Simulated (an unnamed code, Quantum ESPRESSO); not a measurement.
# Cd(0001), 4 layers, one monolayer of H on top sites against a metal electrode, part 2 of 5

How does the Fermi level of Cd(0001), 4 layers, one monolayer of H on top sites move as charge is added against a counter-electrode?

Quantum ESPRESSO 7.5; plane-wave DFT, PBE, GBRV ultrasoft pseudopotentials; geometry by the unnamed code with PAW datasets.

So far. Step 2 (Relaxation with the unnamed code): The relaxation lowers the energy by 6 meV an atom. Held were the atoms numbered 1 and 2; the forces quoted are those on the free ones.

## 3. Ground state: charge -0.0231 e

ESM with bc3 puts vacuum below and a metal electrode at the cell's upper end, z = c/2, which holds the counter charge and sets the zero of potential. tot_charge counts missing electrons, so a negative value adds electrons. The energies and forces that the log prints for charged cells are not used here.

Level of this step: plane-wave DFT, PBE, GBRV ultrasoft pseudopotentials (Quantum ESPRESSO 7.5).

q0.in reads:

```
&control
  prefix = 'q0'
  outdir = './out'
  pseudo_dir = './pseudo'
  calculation = 'scf'
  tprnfor = .true.
/
&system
  ibrav = 0
  nat = 5
  ntyp = 2
  ecutwfc = 40
  ecutrho = 200
  occupations = 'smearing'
  smearing = 'mv'
  degauss = 0.02
  assume_isolated = 'esm'
  esm_bc = 'bc3'
  tot_charge = -0.0231
/
&electrons
  conv_thr = 1e-08
  mixing_beta = 0.4
  electron_maxstep = 120
  mixing_mode = 'local-TF'
/
ATOMIC_SPECIES
  Cd  112.4140  cd_pbe_v1.uspp.F.UPF
  H   1.0080  h_pbe_v1.4.uspp.F.UPF
CELL_PARAMETERS angstrom
  2.98000000001292 0.00000000000000 0.00000000000000
  1.49000000000646 2.58075570328881 0.00000000000000
  0.00000000000000 0.00000000000000 26.43042000000000
ATOMIC_POSITIONS crystal
  Cd  0.666666666667 0.666666666667 -0.071533036008
  Cd  0.000000000000 0.000000000000 0.034789148792
  Cd  0.666666666667 0.666666666667 0.143426726504
  Cd  -0.000000000000 0.000000000000 0.243069825668
  H   -0.000000000000 0.000000000000 0.308002982380
K_POINTS automatic
  12 12 1 0 0 0
```

Run with:

```bash
$ OMP_NUM_THREADS=1 mpirun -n 4 pw.x -nk 4 -in q0.in > q0.out
```

What it wrote:

```text
Program PWSCF v.7.5 starts
[citation notice left out]

     Parallel version (MPI & OpenMP), running on       4 processor cores
     Number of MPI processes:                 4
     Threads/MPI process:                     1

     MPI processes distributed on     1 nodes
[...]
Current dimensions of program PWSCF are:
     Max number of different atomic species (ntypx) = 10
     Max number of k-points (npk) =  40000
     Max angular momentum in pseudopotentials (lmaxx) =  4
     Message from routine setup:
     using ibrav=0 with symmetry is DISCOURAGED, use correct ibrav instead

     K-points division:     npool     =       4
     Subspace diagonalization in iterative solution of the eigenvalue problem:
     a serial algorithm will be used

     G-vector sticks info
     --------------------
     sticks:   dense  smooth     PW     G-vecs:    dense   smooth      PW
     Sum         433     349    121                65541    46893    8575

     Using Slab Decomposition

     bravais-lattice index     =            0
     lattice parameter (alat)  =       5.6314  a.u.
     unit-cell volume          =    1371.7148 (a.u.)^3
     number of atoms/cell      =            5
     number of atomic types    =            2
     number of electrons       =        49.02
     number of Kohn-Sham states=           29
     kinetic-energy cutoff     =      40.0000  Ry
     charge density cutoff     =     200.0000  Ry
     scf convergence threshold =      1.0E-08
     mixing beta               =       0.4000
     number of iterations used =            8  local-TF  mixing
     Exchange-correlation=  SLA  PW   PBX  PBC
                           (   1   4   3   4   0   0   0)

     Effective Screening Medium Method
     =================================
     Boundary Conditions: Vacuum-Slab-Metal
     total charge in unit cell        =  -0.0231
     grid points for fit at edges     =        4

     celldm(1)=   5.631384  celldm(2)=   0.000000  celldm(3)=   0.000000
     celldm(4)=   0.000000  celldm(5)=   0.000000  celldm(6)=   0.000000

     crystal axes: (cart. coord. in units of alat)
               a(1) = (   1.000000   0.000000   0.000000 )
               a(2) = (   0.500000   0.866025   0.000000 )
               a(3) = (   0.000000   0.000000   8.869268 )

     reciprocal axes: (cart. coord. in units 2 pi/alat)
               b(1) = (  1.000000 -0.577350  0.000000 )
               b(2) = (  0.000000  1.154701  0.000000 )
               b(3) = (  0.000000  0.000000  0.112749 )

     PseudoPot. # 1 for Cd read from file:
     ./pseudo/cd_pbe_v1.uspp.F.UPF
     Pseudo is Ultrasoft + core correction, Zval = 12.0
     Generated by new atomic code, or converted to UPF format
     Using radial grid of  889 points,  6 beta functions with:
                l(1) =   0
                l(2) =   0
                l(3) =   1
                l(4) =   1
                l(5) =   2
                l(6) =   2
     Q(r) pseudized with  6 coefficients,  rinner =    1.000   1.000   1.000
                                                       1.000   1.000

     PseudoPot. # 2 for H  read from file:
     ./pseudo/h_pbe_v1.4.uspp.F.UPF
     Pseudo is Ultrasoft, Zval =  1.0
     Generated by new atomic code, or converted to UPF format
     Using radial grid of  615 points,  2 beta functions with:
                l(1) =   0
                l(2) =   0
     Q(r) pseudized with  8 coefficients,  rinner =    0.700

     atomic species   valence    mass     pseudopotential
     Cd               12.00   112.41400     Cd( 1.00)
     H                 1.00     1.00800     H ( 1.00)

      6 Sym. Ops. (no inversion) found

   Cartesian axes

     site n.     atom                  positions (alat units)
         1        Cd     tau(   1) = (   1.0000000   0.5773503  -0.6344457  )
         2        Cd     tau(   2) = (   0.0000000   0.0000000   0.3085543  )
         3        Cd     tau(   3) = (   1.0000000   0.5773503   1.2720901  )
         4        Cd     tau(   4) = (   0.0000000   0.0000000   2.1558515  )
         5        H      tau(   5) = (   0.0000000   0.0000000   2.7317611  )

     number of k points=    19  Marzari-Vanderbilt smearing, width (Ry)=  0.0200
                       cart. coord. in units 2pi/alat
        k(    1) = (   0.0000000   0.0000000   0.0000000), wk =   0.0138889
        k(    2) = (   0.0000000   0.0962250   0.0000000), wk =   0.0833333
        k(    3) = (   0.0000000   0.1924501   0.0000000), wk =   0.0833333
        k(    4) = (   0.0000000   0.2886751   0.0000000), wk =   0.0833333
        k(    5) = (   0.0000000   0.3849002   0.0000000), wk =   0.0833333
        k(    6) = (   0.0000000   0.4811252   0.0000000), wk =   0.0833333
        k(    7) = (   0.0000000  -0.5773503   0.0000000), wk =   0.0416667
        k(    8) = (   0.0833333   0.1443376   0.0000000), wk =   0.0833333
        k(    9) = (   0.0833333   0.2405626   0.0000000), wk =   0.1666667
        k(   10) = (   0.0833333   0.3367877   0.0000000), wk =   0.1666667
[...]
k(   19) = (   0.3333333  -0.5773503   0.0000000), wk =   0.0277778

     Dense  grid:    65541 G-vectors     FFT dimensions: (  25,  25, 225)

     Smooth grid:    46893 G-vectors     FFT dimensions: (  24,  24, 216)

     Check: negative core charge=   -0.000001

     Initial potential from superposition of free atoms

     starting charge      46.9998, renormalised to      49.0231

     negative rho (up, down):  8.925E-02 0.000E+00
     Starting wfcs are   37 randomized atomic wfcs

     Self-consistent Calculation

     iteration #  1     ecut=    40.00 Ry     beta= 0.40
     Davidson diagonalization with overlap
     c_bands:  1 eigenvalues not converged
     c_bands:  1 eigenvalues not converged
     ethr =  1.00E-02,  avg # of iterations =  6.2

     negative rho (up, down):  9.028E-02 0.000E+00

     total energy              =    -459.92325668 Ry
     estimated scf accuracy    <       0.85529864 Ry

     iteration #  2     ecut=    40.00 Ry     beta= 0.40
[...]
negative rho (up, down):  1.125E-01 0.000E+00

[...]
total energy              =    -459.79826274 Ry
     estimated scf accuracy    <       0.51420485 Ry

     iteration #  3     ecut=    40.00 Ry     beta= 0.40
[...]
iteration #  8     ecut=    40.00 Ry     beta= 0.40
[...]
c_bands:  1 eigenvalues not converged
[...]
negative rho (up, down):  1.055E-01 0.000E+00

[...]
total energy              =    -459.91500110 Ry
     estimated scf accuracy    <       0.00422761 Ry

     iteration #  9     ecut=    40.00 Ry     beta= 0.40
[...]
negative rho (up, down):  1.057E-01 0.000E+00

[...]
total energy              =    -459.91468477 Ry
     estimated scf accuracy    <       0.00164900 Ry

     iteration # 10     ecut=    40.00 Ry     beta= 0.40
[...]
negative rho (up, down):  1.081E-01 0.000E+00

[...]
total energy              =    -459.90450247 Ry
     estimated scf accuracy    <       0.00157404 Ry

     iteration # 11     ecut=    40.00 Ry     beta= 0.40
[...]
negative rho (up, down):  1.068E-01 0.000E+00

[...]
total energy              =    -459.91293494 Ry
     estimated scf accuracy    <       0.00291719 Ry

     iteration # 12     ecut=    40.00 Ry     beta= 0.40
[...]
negative rho (up, down):  1.027E-01 0.000E+00

[...]
total energy              =    -459.91748739 Ry
     estimated scf accuracy    <       0.00173088 Ry

     iteration # 13     ecut=    40.00 Ry     beta= 0.40
[...]
negative rho (up, down):  8.965E-02 0.000E+00

[...]
total energy              =    -459.96405124 Ry
     estimated scf accuracy    <       0.00122699 Ry

     iteration # 14     ecut=    40.00 Ry     beta= 0.40
[...]
c_bands:  3 eigenvalues not converged
     c_bands:  3 eigenvalues not converged
     c_bands:  1 eigenvalues not converged
     c_bands:  2 eigenvalues not converged
     c_bands:  3 eigenvalues not converged
[...]
negative rho (up, down):  9.133E-02 0.000E+00

[...]
total energy              =    -459.96157754 Ry
     estimated scf accuracy    <       0.01971751 Ry

[...]
iteration # 32     ecut=    40.00 Ry     beta= 0.40
[...]
negative rho (up, down):  8.859E-02 0.000E+00

[...]
total energy              =    -459.97581948 Ry
     estimated scf accuracy    <       0.00002396 Ry

     iteration # 33     ecut=    40.00 Ry     beta= 0.40
[...]
c_bands:  1 eigenvalues not converged
     c_bands:  1 eigenvalues not converged
[...]
negative rho (up, down):  8.828E-02 0.000E+00

[...]
total energy              =    -459.97687517 Ry
     estimated scf accuracy    <       0.00000848 Ry

     iteration # 34     ecut=    40.00 Ry     beta= 0.40
[...]
negative rho (up, down):  8.824E-02 0.000E+00

[...]
total energy              =    -459.97575927 Ry
     estimated scf accuracy    <       0.00000090 Ry

     iteration # 35     ecut=    40.00 Ry     beta= 0.40
[...]
negative rho (up, down):  8.825E-02 0.000E+00

[...]
total energy              =    -459.97510194 Ry
     estimated scf accuracy    <       0.00000054 Ry

     iteration # 36     ecut=    40.00 Ry     beta= 0.40
[...]
negative rho (up, down):  8.823E-02 0.000E+00

[...]
total energy              =    -459.97491723 Ry
     estimated scf accuracy    <       0.00000019 Ry

     iteration # 37     ecut=    40.00 Ry     beta= 0.40
[...]
negative rho (up, down):  8.821E-02 0.000E+00

[...]
total energy              =    -459.97497101 Ry
     estimated scf accuracy    <       0.00000006 Ry

     iteration # 38     ecut=    40.00 Ry     beta= 0.40
[...]
negative rho (up, down):  8.819E-02 0.000E+00

[...]
total energy              =    -459.97523467 Ry
     estimated scf accuracy    <       0.00000002 Ry

     iteration # 39     ecut=    40.00 Ry     beta= 0.40
[...]
negative rho (up, down):  8.818E-02 0.000E+00

[...]
End of self-consistent calculation

          k = 0.0000 0.0000 0.0000 (  5921 PWs)   bands (ev):

   -13.2302 -13.1244 -12.9591 -12.9292 -12.6485 -12.6485 -12.6014 -12.6014
   -12.4471 -12.4471 -12.3933 -12.3933 -12.0661 -12.0425 -12.0425 -11.9433
   -11.9433 -11.8049 -11.8049 -11.6421 -11.6421 -11.2802  -9.8516  -8.2599
    -6.1186  -3.5339  -1.0686  -0.0529   0.1755

          k = 0.0000 0.0962 0.0000 (  5879 PWs)   bands (ev):

   -13.1605 -13.0548 -12.8928 -12.8754 -12.6715 -12.6272 -12.5862 -12.5396
   -12.4733 -12.4235 -12.3858 -12.3352 -12.1198 -12.0584 -12.0500 -11.9562
   -11.9530 -11.8760 -11.8106 -11.6696 -11.6476 -11.0745  -9.6762  -8.1027
    -5.9069  -3.3803  -0.9202   0.1047   0.3346

          k = 0.0000 0.1925 0.0000 (  5890 PWs)   bands (ev):

   -13.0458 -12.9440 -12.8000 -12.7764 -12.7056 -12.6463 -12.5122 -12.4803
   -12.4129 -12.3681 -12.2594 -12.2219 -12.2136 -12.1937 -12.0760 -12.0726
   -11.9740 -11.9511 -11.8268 -11.6631 -11.3001 -10.5381  -9.1723  -7.6459
    -5.3178  -2.9229  -0.4784   0.5766   0.8170

          k = 0.0000 0.2887 0.0000 (  5876 PWs)   bands (ev):

   -13.1032 -13.0038 -12.8373 -12.8043 -12.6993 -12.6623 -12.5267 -12.4786
   -12.2960 -12.2080 -12.2052 -12.1765 -12.1722 -12.1229 -12.0558 -12.0413
   -11.9471 -11.8765 -11.8456 -11.6839 -10.3879  -9.6435  -8.3444  -6.8955
    -4.4626  -2.1772   0.2317   1.3491   1.5980

          k = 0.0000 0.3849 0.0000 (  5848 PWs)   bands (ev):

   -13.2349 -13.1369 -12.9742 -12.9260 -12.8610 -12.7674 -12.5594 -12.4890
   -12.2574 -12.2166 -12.1336 -12.1104 -12.0032 -11.9918 -11.9163 -11.8738
   -11.8313 -11.7073 -11.6920 -11.6244  -9.0521  -8.3559  -7.1785  -5.8401
    -3.5048  -1.2167  -0.0728   0.5715   1.1315

          k = 0.0000 0.4811 0.0000 (  5862 PWs)   bands (ev):

   -13.3395 -13.2419 -13.0831 -13.0357 -12.9774 -12.8821 -12.6388 -12.5250
   -12.2980 -12.1709 -12.1351 -12.0210 -11.9079 -11.8662 -11.8495 -11.7456
   -11.6703 -11.6426 -11.4941 -11.4298  -7.3449  -6.7097  -5.7588  -4.6024
    -3.1707  -2.2999  -1.7395  -0.7805   0.1066

[...]
the Fermi energy is    -3.2613 ev

!    total energy              =    -459.97550286 Ry
     estimated scf accuracy    <          7.8E-09 Ry
     smearing contrib. (-TS)   =      -0.00039024 Ry
     internal energy E=F+TS    =    -459.97511262 Ry

     The total energy is F=E-TS. E is the sum of the following terms:
     one-electron contribution =  -37156.15915647 Ry
     hartree contribution      =   18600.88704038 Ry
     xc contribution           =    -158.14780273 Ry
     ewald contribution        =   18253.44480620 Ry

     convergence has been achieved in  39 iterations

     negative rho (up, down):  8.818E-02 0.000E+00

     Forces acting on atoms (cartesian axes, Ry/au):

     atom    1 type  1   force =     0.00000000    0.00000000   -0.00475130
     atom    2 type  1   force =     0.00000000    0.00000000    0.00411111
     atom    3 type  1   force =     0.00000000    0.00000000    0.00000937
     atom    4 type  1   force =     0.00000000    0.00000000   -0.00193865
     atom    5 type  2   force =     0.00000000    0.00000000    0.00264464

     Total force =     0.007087     Total SCF correction =     0.000400

[...]
=------------------------------------------------------------------------------=
   JOB DONE.
=------------------------------------------------------------------------------=
[...]
```

This step gave:

| Item | Value |
| --- | --- |
| Fermi energy | -3.261 eV |
| vacuum line at the lower end of the cell, over the Fermi level | 3.687 eV |
| slope of the potential above | -0.5429 eV/Å |
| vacuum line at the upper end of the cell, over the Fermi level | 3.262 eV |

The potential energy, planar mean oscillates, so the rows of the table below give means over windows of 2.82 Å about each position, cut where the curve ends. Its maxima inside the range that stand out by 2 % of the span (Å: eV): -0.5: 1.06, 2.4: 1.31, 5.0: 0.554, 9.3: 5.19. Its minima: -1.9: -14.1, 0.9: -14.3, 3.8: -14.3, 6.5: -14.1.

Electrostatic potential energy of an electron; zero at the Fermi level. The potential energy, planar mean by z; means over each step:

```csv
z (Å),"potential energy, planar mean (eV)"
-11.75,3.69
-8.93,3.69
-6.11,3.68
-3.29,-1.23
-0.47,-6.03
2.35,-5.69
5.17,-7.07
7.99,0.365
10.81,4.55
```

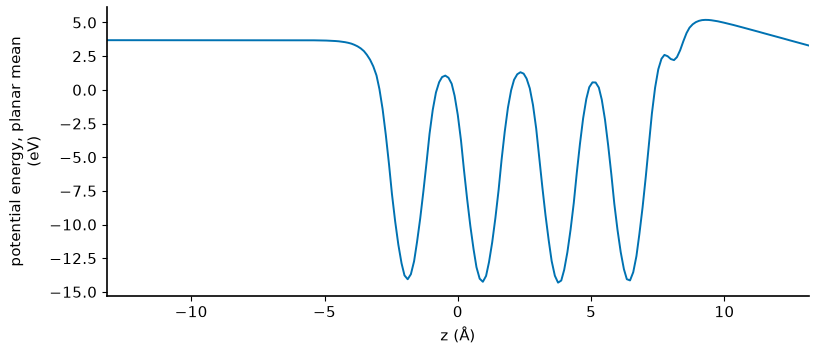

Potential energy, planar mean, plotted against z.

Routines nest. By routine:

```csv
routine,calls
PWSCF,1
electrons,1
c_bands,39
cegterg,195
h_psi,2185
fftw,45785
vloc_psi,2185
mix_rho,39
sum_band,39
ffts,4753
calbec,2400
add_vuspsi,2185
s_psi,2185
h_psi:calbec,2185
```

The run needed 39 iterations to bring the estimated error under 1e-08 Ry.

Inside the slab this potential holds the local part of the pseudopotentials, which can be repulsive at the nuclei; only its value in the vacuum has a meaning of its own.

Gauss's law asks for a slope of 180.95 q/A = -0.544 eV/Å in the gap; the run gives -0.543.

## 4. Ground state: charge -0.0115 e

The charge is stepped; where the run before has converged, its density is the start.

q1.in, as its differences from the input of step 3:

```diff
@@ -1,3 +1,3 @@
 &control
-  prefix = 'q0'
+  prefix = 'q1'
   outdir = './out'
@@ -18,3 +18,3 @@
   esm_bc = 'bc3'
-  tot_charge = -0.0231
+  tot_charge = -0.0115
 /
@@ -25,2 +25,3 @@
   mixing_mode = 'local-TF'
+  startingpot = 'file'
 /
```

Run with:

```bash
$ cp -r out/q0.save out/q1.save
$ OMP_NUM_THREADS=1 mpirun -n 4 pw.x -nk 4 -in q1.in > q1.out
```

What it wrote:

```text
[banner, memory and clock lines left out]
Program PWSCF v.7.5 starts
[...]
Message from routine setup:
[...]
number of electrons       =        49.01
     number of Kohn-Sham states=           29
     kinetic-energy cutoff     =      40.0000  Ry
     charge density cutoff     =     200.0000  Ry
[...]
number of k points=    19  Marzari-Vanderbilt smearing, width (Ry)=  0.0200
[...]
Dense  grid:    65541 G-vectors     FFT dimensions: (  25,  25, 225)
[...]
The initial density is read from file :
[...]
negative rho (up, down):  8.816E-02 0.000E+00
     Starting wfcs are   37 randomized atomic wfcs
[...]
negative rho (up, down):  8.841E-02 0.000E+00
[...]
estimated scf accuracy    <       0.26841371 Ry
[...]
negative rho (up, down):  8.919E-02 0.000E+00
[...]
estimated scf accuracy    <       0.12606482 Ry
[...]
negative rho (up, down):  8.840E-02 0.000E+00
[...]
estimated scf accuracy    <       0.00356787 Ry
[...]
negative rho (up, down):  8.770E-02 0.000E+00
[...]
estimated scf accuracy    <       0.00579644 Ry
[...]
negative rho (up, down):  8.765E-02 0.000E+00
[...]
estimated scf accuracy    <       0.00097125 Ry
[...]
negative rho (up, down):  8.791E-02 0.000E+00
[...]
estimated scf accuracy    <       0.00040680 Ry
[...]
negative rho (up, down):  8.804E-02 0.000E+00
[...]
estimated scf accuracy    <       0.00011412 Ry
[...]
negative rho (up, down):  8.810E-02 0.000E+00
[...]
estimated scf accuracy    <       0.00014125 Ry
[...]
negative rho (up, down):  8.814E-02 0.000E+00
[...]
estimated scf accuracy    <       0.00006147 Ry
[...]
negative rho (up, down):  8.804E-02 0.000E+00
[...]
estimated scf accuracy    <       0.00008981 Ry
[...]
negative rho (up, down):  8.790E-02 0.000E+00
[...]
estimated scf accuracy    <       0.00002158 Ry
[...]
negative rho (up, down):  8.799E-02 0.000E+00
[...]
estimated scf accuracy    <       0.00001515 Ry
[...]
negative rho (up, down):  8.801E-02 0.000E+00
[...]
estimated scf accuracy    <       0.00000666 Ry
[...]
negative rho (up, down):  8.802E-02 0.000E+00
[...]
estimated scf accuracy    <       0.00000497 Ry
[...]
negative rho (up, down):  8.808E-02 0.000E+00
[...]
estimated scf accuracy    <       0.00000276 Ry
[...]
negative rho (up, down):  8.817E-02 0.000E+00
[...]
estimated scf accuracy    <       0.00000117 Ry
[...]
negative rho (up, down):  8.817E-02 0.000E+00
[...]
estimated scf accuracy    <       0.00000026 Ry
[...]
negative rho (up, down):  8.817E-02 0.000E+00
[...]
estimated scf accuracy    <       0.00000004 Ry
[...]
negative rho (up, down):  8.819E-02 0.000E+00
[...]
estimated scf accuracy    <       0.00000002 Ry
[...]
negative rho (up, down):  8.819E-02 0.000E+00
[...]
the Fermi energy is    -4.5154 ev
!    total energy              =    -459.97210935 Ry
     estimated scf accuracy    <          4.7E-09 Ry
     smearing contrib. (-TS)   =      -0.00030931 Ry
     internal energy E=F+TS    =    -459.97180004 Ry
[...]
one-electron contribution =  -37151.67099409 Ry
     hartree contribution      =   18596.39552643 Ry
     xc contribution           =    -158.14113857 Ry
     ewald contribution        =   18253.44480620 Ry
     convergence has been achieved in  20 iterations
     negative rho (up, down):  8.819E-02 0.000E+00
[...]
Total force =     0.006749     Total SCF correction =     0.000407
[...]
```

Hardware: 4 MPI ranks.

This step gave:

```
Fermi energy                                                   : -4.515 eV
vacuum line at the lower end of the cell, over the Fermi level : 3.688 eV
slope of the potential above                                   : -0.2703 eV/Å
vacuum line at the upper end of the cell, over the Fermi level : 4.516 eV
```

The electrode's potential over the Fermi level goes from 3.262 to 4.516 eV, the far face's from 3.687 to 3.688 eV.

(Part 2 of 5 ends here.)

[Logs are printed without paths, hosts, clocks, repeated set-up lines and the standing remarks that a program may print on its own settings, such as how far it seeks lower states.]

[Hosts, paths, dates, database ids (printed as entryN), source tags and the programs' standing remarks are cut or masked in the printed files.]

[Maps of the electrostatic potential energy from the unnamed code leave out the sawtooth potential of an applied field or a dipole correction, so their vacuum need not be flat; planar profiles and work functions include it.]
